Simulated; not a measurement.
## Molecular dynamics of InSiNH5ClO (part 1 of 5)

The run: molecular dynamics of InSiNH5ClO. Method and program: RKS PBE0-D4/def2-SVP.

It belongs to a series of runs on one base structure; here: dynamics from the highest image of the converged band.

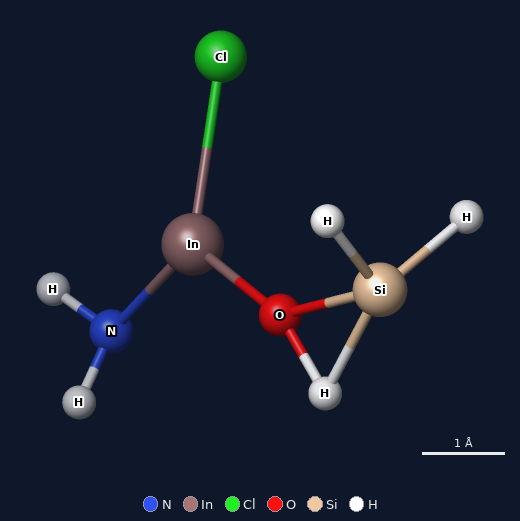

The structure as given in the input (ball-and-stick view, seen at a tilt). Sticks mark near contacts. Bond lengths as drawn: Cl–In 2.35 Å, H–N 1.02 Å, H–O 1.23 Å, H–Si 1.51 to 1.65 Å, In–N 2.02 Å, In–O 2.05 Å and O–Si 1.82 Å.

**Results in brief**

| quantity | value |
| --- | --- |
| outcome | finished |
| mean temperature over the second half | 397 K |
| trajectory | 200 steps, 100 fs |
| ensemble | nve |
| temperature in the input | 100.0 K |
| time step | 0.5 fs |
| potential energy (last step) | −29172.0389 eV |
| mean-field energy (last step) | −29171.8311 eV |
| largest force (length of the vector) (last step) | 1.817 eV/Å |
| hardware | 2 threads of INTEL XEON PLATINUM @ 2.30GHz (Emerald Rapids), 24 GiB of memory available, shared host |
| wall time | 7.8 min (CPU time 15 min) |
| peak memory | 0.31 GiB |

**Remarks**

So short a trajectory is not equilibrated.

**Input**
```yaml
crystal:
  periodic: [false, false, false]
  atoms:
    - { symbol: "N", position_ang: [-1.628036, 1.584364, 1.650601] }
    - { symbol: In, position_ang: [-0.061092, 0.929904, 0.552141] }
    - { symbol: Cl, position_ang: [1.704144, 2.334763, -0.101117] }
    - { symbol: O, position_ang: [-0.040246, -0.900157, -0.365284] }
    - { symbol: Si, position_ang: [0.8292, -1.922086, -1.592446] }
    - { symbol: H, position_ang: [-1.412691, 2.354991, 2.279915] }
    - { symbol: H, position_ang: [-2.126779, 0.864797, 2.16936] }
    - { symbol: H, position_ang: [-0.599848, -1.913508, -0.774274] }
    - { symbol: H, position_ang: [2.183808, -2.275202, -1.035265] }
    - { symbol: H, position_ang: [1.15155, -1.057855, -2.783613] }
basis:
  gaussian: { orbitals: def2-SVP }
hamiltonian:
  xc: pbe0
  dispersion: d4
md:
  timestep: 0.5
  n_steps: 200
  ensemble: nve
  temperature: 100.0
  initial_velocities: maxwell_boltzmann
  seed: 4038
```

Command:
```bash
dft run input.yaml --threads 2 --pin off --max-ram 3072MiB --backend cpu --events-out ev --progress --plain --runs-dir out
```

**The program's output**
```
Engine: dft, x86_64-unknown-linux-gnu
Functional definition: PBE0
  parameter a = 0.25
  parameter kappa = 0.804
  parameter beta = 0.06672455060314922
  exchange = (1 - a)*pbe_x(kappa = kappa, mu = beta*pi^2/3) + a*exact_x
  correlation = pbe_c(beta = beta)
1282 factors; integrals over basis functions are off by at most 3.6e-4 eV
mean field evaluation 1: about -29161.2651 eV, gradient 7.1e1 eV
mean field evaluation 2: about -29123.6512 eV, gradient 1.4e2 eV
mean field evaluation 4: about -29171.2422 eV, gradient 8.6e0 eV
mean field evaluation 8: about -29171.4844 eV, gradient 3.6e-1 eV
mean field evaluation 16: about -29171.4847 eV, gradient 8.8e-5 eV
mean field -29171.48470653 eV, -1072.0322898226 hartree, gradient 8.8e-5 eV, S^2 0.000000; 0 other end points of the search recorded, 0 dependent functions left out
the calculation of the forces begins
reference -29171.48474398 eV, -1072.0322911986 hartree; 36, 36 occupied and 79, 79 virtual orbitals, 1282 factors
md step     0: t =     0.00 fs  T =   100.0 K  F+E_penalty+E_count = -29171.68263365 eV  E_kin = 0.103408 eV  conserved = -29171.57922565 eV  (28 SCF iters)
these checks for a lower state are left out or cut short: starts, cluster_reference, orbital_swaps, neighbouring_geometries, increment
1282 factors; integrals over basis functions are off by at most 3.7e-4 eV
mean field -29171.48101088 eV, -1072.0321540099 hartree, gradient 1.4e-5 eV, S^2 0.000000; 0 other end points of the search recorded, 0 dependent functions left out
the calculation of the forces begins
reference -29171.48104833 eV, -1072.0321553862 hartree; 36, 36 occupied and 79, 79 virtual orbitals, 1282 factors
md step     1: t =     0.50 fs  T =    96.5 K  F+E_penalty+E_count = -29171.67891835 eV  E_kin = 0.099803 eV  conserved = -29171.57911487 eV  (26 SCF iters)
[... from here on the SCF iterations and repeated set-up lines of each step are left out, up to the last step ...]
md step     2: t =     1.00 fs  T =    87.7 K  F+E_penalty+E_count = -29171.66951020 eV  E_kin = 0.090668 eV  conserved = -29171.57884180 eV  (27 SCF iters)
md step     3: t =     1.50 fs  T =    77.5 K  F+E_penalty+E_count = -29171.65864741 eV  E_kin = 0.080118 eV  conserved = -29171.57852987 eV  (27 SCF iters)
md step     4: t =     2.00 fs  T =    70.5 K  F+E_penalty+E_count = -29171.65117947 eV  E_kin = 0.072862 eV  conserved = -29171.57831716 eV  (27 SCF iters)
md step     5: t =     2.50 fs  T =    69.7 K  F+E_penalty+E_count = -29171.65042019 eV  E_kin = 0.072126 eV  conserved = -29171.57829390 eV  (27 SCF iters)
md step     6: t =     3.00 fs  T =    75.7 K  F+E_penalty+E_count = -29171.65674644 eV  E_kin = 0.078287 eV  conserved = -29171.57845970 eV  (27 SCF iters)
md step     7: t =     3.50 fs  T =    85.9 K  F+E_penalty+E_count = -29171.66759657 eV  E_kin = 0.088868 eV  conserved = -29171.57872808 eV  (27 SCF iters)
md step     8: t =     4.00 fs  T =    96.5 K  F+E_penalty+E_count = -29171.67880117 eV  E_kin = 0.099827 eV  conserved = -29171.57897369 eV  (27 SCF iters)
md step     9: t =     4.50 fs  T =   103.9 K  F+E_penalty+E_count = -29171.68654677 eV  E_kin = 0.107461 eV  conserved = -29171.57908536 eV  (34 SCF iters)
md step    10: t =     5.00 fs  T =   106.5 K  F+E_penalty+E_count = -29171.68913636 eV  E_kin = 0.110133 eV  conserved = -29171.57900338 eV  (34 SCF iters)
md step    11: t =     5.50 fs  T =   105.6 K  F+E_penalty+E_count = -29171.68792832 eV  E_kin = 0.109187 eV  conserved = -29171.57874160 eV  (34 SCF iters)
md step    12: t =     6.00 fs  T =   105.1 K  F+E_penalty+E_count = -29171.68708999 eV  E_kin = 0.108695 eV  conserved = -29171.57839548 eV  (34 SCF iters)
md step    13: t =     6.50 fs  T =   110.2 K  F+E_penalty+E_count = -29171.69207604 eV  E_kin = 0.113960 eV  conserved = -29171.57811593 eV  (33 SCF iters)
md step    14: t =     7.00 fs  T =   125.0 K  F+E_penalty+E_count = -29171.70727840 eV  E_kin = 0.129238 eV  conserved = -29171.57804082 eV  (33 SCF iters)
md step    15: t =     7.50 fs  T =   150.6 K  F+E_penalty+E_count = -29171.73394268 eV  E_kin = 0.155732 eV  conserved = -29171.57821049 eV  (34 SCF iters)
md step    16: t =     8.00 fs  T =   184.7 K  F+E_penalty+E_count = -29171.76958283 eV  E_kin = 0.191042 eV  conserved = -29171.57854118 eV  (34 SCF iters)
md step    17: t =     8.50 fs  T =   222.8 K  F+E_penalty+E_count = -29171.80927363 eV  E_kin = 0.230392 eV  conserved = -29171.57888150 eV  (34 SCF iters)
md step    18: t =     9.00 fs  T =   260.0 K  F+E_penalty+E_count = -29171.84799529 eV  E_kin = 0.268896 eV  conserved = -29171.57909927 eV  (28 SCF iters)
md step    19: t =     9.50 fs  T =   293.6 K  F+E_penalty+E_count = -29171.88271162 eV  E_kin = 0.303578 eV  conserved = -29171.57913409 eV  (33 SCF iters)
md step    20: t =    10.00 fs  T =   323.3 K  F+E_penalty+E_count = -29171.91332459 eV  E_kin = 0.334323 eV  conserved = -29171.57900172 eV  (33 SCF iters)
md step    21: t =    10.50 fs  T =   351.7 K  F+E_penalty+E_count = -29171.94240351 eV  E_kin = 0.363636 eV  conserved = -29171.57876768 eV  (33 SCF iters, 3 dispersion substeps)
md step    22: t =    11.00 fs  T =   382.6 K  F+E_penalty+E_count = -29171.97412051 eV  E_kin = 0.395605 eV  conserved = -29171.57851575 eV  (33 SCF iters, 3 dispersion substeps)
md step    23: t =    11.50 fs  T =   420.1 K  F+E_penalty+E_count = -29172.01276618 eV  E_kin = 0.434421 eV  conserved = -29171.57834502 eV  (32 SCF iters, 3 dispersion substeps)
md step    24: t =    12.00 fs  T =   466.8 K  F+E_penalty+E_count = -29172.06104809 eV  E_kin = 0.482666 eV  conserved = -29171.57838249 eV  (33 SCF iters, 3 dispersion substeps)
md step    25: t =    12.50 fs  T =   521.7 K  F+E_penalty+E_count = -29172.11820669 eV  E_kin = 0.539471 eV  conserved = -29171.57873568 eV  (33 SCF iters, 3 dispersion substeps)
md step    26: t =    13.00 fs  T =   579.6 K  F+E_penalty+E_count = -29172.17871577 eV  E_kin = 0.599341 eV  conserved = -29171.57937489 eV  (33 SCF iters, 3 dispersion substeps)
md step    27: t =    13.50 fs  T =   631.5 K  F+E_penalty+E_count = -29172.23312319 eV  E_kin = 0.653057 eV  conserved = -29171.58006640 eV  (33 SCF iters, 3 dispersion substeps)
md step    28: t =    14.00 fs  T =   668.4 K  F+E_penalty+E_count = -29172.27170863 eV  E_kin = 0.691217 eV  conserved = -29171.58049127 eV  (33 SCF iters, 3 dispersion substeps)
md step    29: t =    14.50 fs  T =   685.3 K  F+E_penalty+E_count = -29172.28916034 eV  E_kin = 0.708699 eV  conserved = -29171.58046180 eV  (32 SCF iters, 3 dispersion substeps)
md step    30: t =    15.00 fs  T =   683.9 K  F+E_penalty+E_count = -29172.28720787 eV  E_kin = 0.707172 eV  conserved = -29171.58003580 eV  (33 SCF iters, 3 dispersion substeps)
md step    31: t =    15.50 fs  T =   671.2 K  F+E_penalty+E_count = -29172.27358572 eV  E_kin = 0.694124 eV  conserved = -29171.57946142 eV  (33 SCF iters, 3 dispersion substeps)
md step    32: t =    16.00 fs  T =   656.8 K  F+E_penalty+E_count = -29172.25816347 eV  E_kin = 0.679141 eV  conserved = -29171.57902252 eV  (33 SCF iters, 3 dispersion substeps)
md step    33: t =    16.50 fs  T =   647.6 K  F+E_penalty+E_count = -29172.24853659 eV  E_kin = 0.669641 eV  conserved = -29171.57889545 eV  (33 SCF iters, 3 dispersion substeps)
md step    34: t =    17.00 fs  T =   646.1 K  F+E_penalty+E_count = -29172.24724811 eV  E_kin = 0.668159 eV  conserved = -29171.57908887 eV  (32 SCF iters, 3 dispersion substeps)
md step    35: t =    17.50 fs  T =   649.9 K  F+E_penalty+E_count = -29172.25157526 eV  E_kin = 0.672091 eV  conserved = -29171.57948419 eV  (33 SCF iters, 3 dispersion substeps)
md step    36: t =    18.00 fs  T =   653.2 K  F+E_penalty+E_count = -29172.25533264 eV  E_kin = 0.675411 eV  conserved = -29171.57992120 eV  (29 SCF iters, 3 dispersion substeps)
md step    37: t =    18.50 fs  T =   649.0 K  F+E_penalty+E_count = -29172.25140794 eV  E_kin = 0.671144 eV  conserved = -29171.58026424 eV  (33 SCF iters, 3 dispersion substeps)
md step    38: t =    19.00 fs  T =   632.1 K  F+E_penalty+E_count = -29172.23401221 eV  E_kin = 0.653597 eV  conserved = -29171.58041529 eV  (33 SCF iters, 3 dispersion substeps)
md step    39: t =    19.50 fs  T =   599.6 K  F+E_penalty+E_count = -29172.20035226 eV  E_kin = 0.620053 eV  conserved = -29171.58029956 eV  (33 SCF iters, 3 dispersion substeps)
md step    40: t =    20.00 fs  T =   553.1 K  F+E_penalty+E_count = -29172.15184128 eV  E_kin = 0.571965 eV  conserved = -29171.57987605 eV  (32 SCF iters, 3 dispersion substeps)
md step    41: t =    20.50 fs  T =   498.5 K  F+E_penalty+E_count = -29172.09466235 eV  E_kin = 0.515455 eV  conserved = -29171.57920772 eV  (33 SCF iters, 3 dispersion substeps)
md step    42: t =    21.00 fs  T =   445.0 K  F+E_penalty+E_count = -29172.03868679 eV  E_kin = 0.460147 eV  conserved = -29171.57853953 eV  (33 SCF iters, 3 dispersion substeps)
md step    43: t =    21.50 fs  T =   401.8 K  F+E_penalty+E_count = -29171.99373102 eV  E_kin = 0.415507 eV  conserved = -29171.57822383 eV  (34 SCF iters, 3 dispersion substeps)
md step    44: t =    22.00 fs  T =   373.2 K  F+E_penalty+E_count = -29171.96438569 eV  E_kin = 0.385949 eV  conserved = -29171.57843676 eV  (34 SCF iters, 3 dispersion substeps)
md step    45: t =    22.50 fs  T =   356.3 K  F+E_penalty+E_count = -29171.94746507 eV  E_kin = 0.368493 eV  conserved = -29171.57897192 eV  (34 SCF iters, 3 dispersion substeps)
md step    46: t =    23.00 fs  T =   343.8 K  F+E_penalty+E_count = -29171.93496564 eV  E_kin = 0.355567 eV  conserved = -29171.57939878 eV  (34 SCF iters, 3 dispersion substeps)
md step    47: t =    23.50 fs  T =   329.7 K  F+E_penalty+E_count = -29171.92035581 eV  E_kin = 0.340938 eV  conserved = -29171.57941742 eV  (34 SCF iters, 3 dispersion substeps)
md step    48: t =    24.00 fs  T =   313.4 K  F+E_penalty+E_count = -29171.90314058 eV  E_kin = 0.324101 eV  conserved = -29171.57903948 eV  (34 SCF iters, 3 dispersion substeps)
md step    49: t =    24.50 fs  T =   300.1 K  F+E_penalty+E_count = -29171.88887852 eV  E_kin = 0.310369 eV  conserved = -29171.57850927 eV  (34 SCF iters, 3 dispersion substeps)
md step    50: t =    25.00 fs  T =   297.3 K  F+E_penalty+E_count = -29171.88558033 eV  E_kin = 0.307458 eV  conserved = -29171.57812250 eV  (34 SCF iters, 3 dispersion substeps)
md step    51: t =    25.50 fs  T =   310.5 K  F+E_penalty+E_count = -29171.89918567 eV  E_kin = 0.321116 eV  conserved = -29171.57806947 eV  (28 SCF iters, 3 dispersion substeps)
md step    52: t =    26.00 fs  T =   340.6 K  F+E_penalty+E_count = -29171.93055953 eV  E_kin = 0.352195 eV  conserved = -29171.57836446 eV  (34 SCF iters, 3 dispersion substeps)
md step    53: t =    26.50 fs  T =   383.2 K  F+E_penalty+E_count = -29171.97517260 eV  E_kin = 0.396303 eV  conserved = -29171.57886990 eV  (34 SCF iters, 3 dispersion substeps)
md step    54: t =    27.00 fs  T =   431.1 K  F+E_penalty+E_count = -29172.02515088 eV  E_kin = 0.445770 eV  conserved = -29171.57938130 eV  (28 SCF iters, 3 dispersion substeps)
md step    55: t =    27.50 fs  T =   476.5 K  F+E_penalty+E_count = -29172.07241719 eV  E_kin = 0.492703 eV  conserved = -29171.57971369 eV  (34 SCF iters, 3 dispersion substeps)
md step    56: t =    28.00 fs  T =   514.3 K  F+E_penalty+E_count = -29172.11156218 eV  E_kin = 0.531802 eV  conserved = -29171.57976014 eV  (34 SCF iters, 3 dispersion substeps)
md step    57: t =    28.50 fs  T =   543.4 K  F+E_penalty+E_count = -29172.14147875 eV  E_kin = 0.561948 eV  conserved = -29171.57953056 eV  (34 SCF iters, 3 dispersion substeps)
md step    58: t =    29.00 fs  T =   566.7 K  F+E_penalty+E_count = -29172.16514823 eV  E_kin = 0.585975 eV  conserved = -29171.57917276 eV  (34 SCF iters, 3 dispersion substeps)
md step    59: t =    29.50 fs  T =   588.4 K  F+E_penalty+E_count = -29172.18735704 eV  E_kin = 0.608422 eV  conserved = -29171.57893542 eV  (33 SCF iters, 3 dispersion substeps)
md step    60: t =    30.00 fs  T =   611.2 K  F+E_penalty+E_count = -29172.21105488 eV  E_kin = 0.632023 eV  conserved = -29171.57903228 eV  (33 SCF iters, 3 dispersion substeps)
md step    61: t =    30.50 fs  T =   633.3 K  F+E_penalty+E_count = -29172.23439100 eV  E_kin = 0.654916 eV  conserved = -29171.57947455 eV  (33 SCF iters, 3 dispersion substeps)
md step    62: t =    31.00 fs  T =   648.6 K  F+E_penalty+E_count = -29172.25073926 eV  E_kin = 0.670706 eV  conserved = -29171.58003323 eV  (33 SCF iters, 3 dispersion substeps)
md step    63: t =    31.50 fs  T =   649.6 K  F+E_penalty+E_count = -29172.25212031 eV  E_kin = 0.671727 eV  conserved = -29171.58039293 eV  (33 SCF iters, 3 dispersion substeps)
md step    64: t =    32.00 fs  T =   631.9 K  F+E_penalty+E_count = -29172.23379334 eV  E_kin = 0.653436 eV  conserved = -29171.58035698 eV  (33 SCF iters, 3 dispersion substeps)
md step    65: t =    32.50 fs  T =   596.8 K  F+E_penalty+E_count = -29172.19710356 eV  E_kin = 0.617170 eV  conserved = -29171.57993333 eV  (33 SCF iters, 3 dispersion substeps)
md step    66: t =    33.00 fs  T =   551.2 K  F+E_penalty+E_count = -29172.14928870 eV  E_kin = 0.569997 eV  conserved = -29171.57929194 eV  (33 SCF iters, 3 dispersion substeps)
md step    67: t =    33.50 fs  T =   504.9 K  F+E_penalty+E_count = -29172.10080301 eV  E_kin = 0.522127 eV  conserved = -29171.57867564 eV  (33 SCF iters, 3 dispersion substeps)
md step    68: t =    34.00 fs  T =   467.3 K  F+E_penalty+E_count = -29172.06150389 eV  E_kin = 0.483193 eV  conserved = -29171.57831121 eV  (33 SCF iters, 3 dispersion substeps)
md step    69: t =    34.50 fs  T =   443.7 K  F+E_penalty+E_count = -29172.03711406 eV  E_kin = 0.458786 eV  conserved = -29171.57832788 eV  (33 SCF iters, 3 dispersion substeps)
md step    70: t =    35.00 fs  T =   433.7 K  F+E_penalty+E_count = -29172.02723294 eV  E_kin = 0.448527 eV  conserved = -29171.57870593 eV  (33 SCF iters, 3 dispersion substeps)
md step    71: t =    35.50 fs  T =   431.7 K  F+E_penalty+E_count = -29172.02568491 eV  E_kin = 0.446401 eV  conserved = -29171.57928424 eV  (29 SCF iters, 3 dispersion substeps)
md step    72: t =    36.00 fs  T =   428.7 K  F+E_penalty+E_count = -29172.02309224 eV  E_kin = 0.443271 eV  conserved = -29171.57982146 eV  (34 SCF iters, 3 dispersion substeps)
md step    73: t =    36.50 fs  T =   416.5 K  F+E_penalty+E_count = -29172.01073008 eV  E_kin = 0.430655 eV  conserved = -29171.58007539 eV  (34 SCF iters, 3 dispersion substeps)
md step    74: t =    37.00 fs  T =   391.2 K  F+E_penalty+E_count = -29171.98437837 eV  E_kin = 0.404493 eV  conserved = -29171.57988571 eV  (33 SCF iters, 3 dispersion substeps)
md step    75: t =    37.50 fs  T =   355.4 K  F+E_penalty+E_count = -29171.94680611 eV  E_kin = 0.367542 eV  conserved = -29171.57926429 eV  (33 SCF iters, 3 dispersion substeps)
md step    76: t =    38.00 fs  T =   318.2 K  F+E_penalty+E_count = -29171.90746981 eV  E_kin = 0.329008 eV  conserved = -29171.57846200 eV  (33 SCF iters, 3 dispersion substeps)
md step    77: t =    38.50 fs  T =   290.7 K  F+E_penalty+E_count = -29171.87855369 eV  E_kin = 0.300655 eV  conserved = -29171.57789862 eV  (33 SCF iters, 3 dispersion substeps)
md step    78: t =    39.00 fs  T =   281.1 K  F+E_penalty+E_count = -29171.86857325 eV  E_kin = 0.290667 eV  conserved = -29171.57790585 eV  (34 SCF iters, 3 dispersion substeps)
md step    79: t =    39.50 fs  T =   289.1 K  F+E_penalty+E_count = -29171.87740406 eV  E_kin = 0.298943 eV  conserved = -29171.57846139 eV  (34 SCF iters, 3 dispersion substeps)
md step    80: t =    40.00 fs  T =   306.9 K  F+E_penalty+E_count = -29171.89654496 eV  E_kin = 0.317339 eV  conserved = -29171.57920611 eV  (34 SCF iters, 3 dispersion substeps)
md step    81: t =    40.50 fs  T =   323.7 K  F+E_penalty+E_count = -29171.91441303 eV  E_kin = 0.334683 eV  conserved = -29171.57973037 eV  (34 SCF iters, 3 dispersion substeps)
md step    82: t =    41.00 fs  T =   331.5 K  F+E_penalty+E_count = -29171.92258140 eV  E_kin = 0.342753 eV  conserved = -29171.57982822 eV  (34 SCF iters, 3 dispersion substeps)
md step    83: t =    41.50 fs  T =   328.4 K  F+E_penalty+E_count = -29171.91914555 eV  E_kin = 0.339614 eV  conserved = -29171.57953162 eV  (34 SCF iters, 3 dispersion substeps)
md step    84: t =    42.00 fs  T =   318.6 K  F+E_penalty+E_count = -29171.90843789 eV  E_kin = 0.329423 eV  conserved = -29171.57901488 eV  (33 SCF iters, 3 dispersion substeps)
md step    85: t =    42.50 fs  T =   309.3 K  F+E_penalty+E_count = -29171.89838803 eV  E_kin = 0.319891 eV  conserved = -29171.57849729 eV  (34 SCF iters, 3 dispersion substeps)
md step    86: t =    43.00 fs  T =   308.3 K  F+E_penalty+E_count = -29171.89703542 eV  E_kin = 0.318853 eV  conserved = -29171.57818199 eV  (27 SCF iters, 3 dispersion substeps)
md step    87: t =    43.50 fs  T =   320.2 K  F+E_penalty+E_count = -29171.90928103 eV  E_kin = 0.331082 eV  conserved = -29171.57819907 eV  (27 SCF iters, 3 dispersion substeps)
md step    88: t =    44.00 fs  T =   344.5 K  F+E_penalty+E_count = -29171.93482600 eV  E_kin = 0.356271 eV  conserved = -29171.57855534 eV  (27 SCF iters, 3 dispersion substeps)
md step    89: t =    44.50 fs  T =   376.1 K  F+E_penalty+E_count = -29171.96808048 eV  E_kin = 0.388960 eV  conserved = -29171.57912021 eV  (29 SCF iters, 3 dispersion substeps)
md step    90: t =    45.00 fs  T =   406.7 K  F+E_penalty+E_count = -29172.00023200 eV  E_kin = 0.420566 eV  conserved = -29171.57966635 eV  (34 SCF iters, 3 dispersion substeps)
md step    91: t =    45.50 fs  T =   428.3 K  F+E_penalty+E_count = -29172.02282261 eV  E_kin = 0.442876 eV  conserved = -29171.57994666 eV  (34 SCF iters, 3 dispersion substeps)
md step    92: t =    46.00 fs  T =   436.9 K  F+E_penalty+E_count = -29172.03157474 eV  E_kin = 0.451779 eV  conserved = -29171.57979562 eV  (34 SCF iters, 3 dispersion substeps)
md step    93: t =    46.50 fs  T =   434.8 K  F+E_penalty+E_count = -29172.02885232 eV  E_kin = 0.449613 eV  conserved = -29171.57923971 eV  (34 SCF iters, 3 dispersion substeps)
md step    94: t =    47.00 fs  T =   429.9 K  F+E_penalty+E_count = -29172.02308323 eV  E_kin = 0.444521 eV  conserved = -29171.57856202 eV  (34 SCF iters, 3 dispersion substeps)
md step    95: t =    47.50 fs  T =   431.5 K  F+E_penalty+E_count = -29172.02438120 eV  E_kin = 0.446189 eV  conserved = -29171.57819216 eV  (34 SCF iters, 3 dispersion substeps)
md step    96: t =    48.00 fs  T =   444.6 K  F+E_penalty+E_count = -29172.03818788 eV  E_kin = 0.459779 eV  conserved = -29171.57840863 eV  (34 SCF iters, 3 dispersion substeps)
md step    97: t =    48.50 fs  T =   466.3 K  F+E_penalty+E_count = -29172.06127909 eV  E_kin = 0.482179 eV  conserved = -29171.57909979 eV  (33 SCF iters, 3 dispersion substeps)
md step    98: t =    49.00 fs  T =   487.0 K  F+E_penalty+E_count = -29172.08346149 eV  E_kin = 0.503609 eV  conserved = -29171.57985199 eV  (34 SCF iters, 3 dispersion substeps)
md step    99: t =    49.50 fs  T =   496.5 K  F+E_penalty+E_count = -29172.09365456 eV  E_kin = 0.513378 eV  conserved = -29171.58027639 eV  (34 SCF iters, 3 dispersion substeps)
md step   100: t =    50.00 fs  T =   488.9 K  F+E_penalty+E_count = -29172.08574021 eV  E_kin = 0.505512 eV  conserved = -29171.58022803 eV  (34 SCF iters, 3 dispersion substeps)
```
